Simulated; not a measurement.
```xyz
10
charge 1, multiplicity 1
N     1.1521   -0.3900    0.8900
C    -0.1561   -0.3905    0.4355
Al   -0.9218    0.7602   -1.4387
H    -2.3786    0.2518   -1.6298
H     0.3664    1.4815   -1.9303
H    -0.6846    0.6562    0.4083
H    -0.2371   -0.9191   -0.5560
H    -0.8386   -0.9446    1.0835
H     1.2772   -0.2904    1.8850
H     1.8517    0.0913    0.3474
```

Describe the molecule in this file.

It has 10 atoms: 1 carbon, 7 hydrogen, 1 aluminium and 1 nitrogen (CH₇AlN⁺).

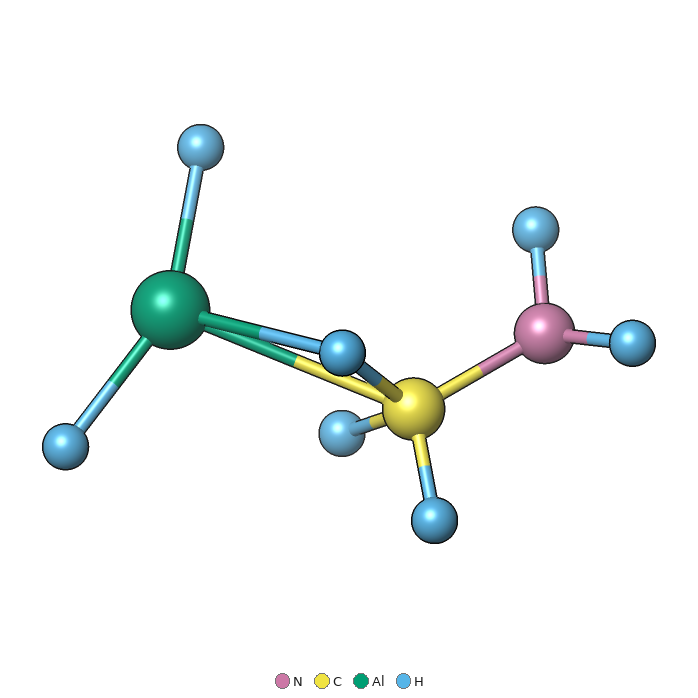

Simulated data, not a measurement (program: the program).

Time and hardware: the r2SCAN-D4/def2-TZVPP run behind this (10 atoms in its input) took 2.3 s of wall time on 2 threads of Intel Xeon Platinum 8488C. The host was shared, and the program was a development build.
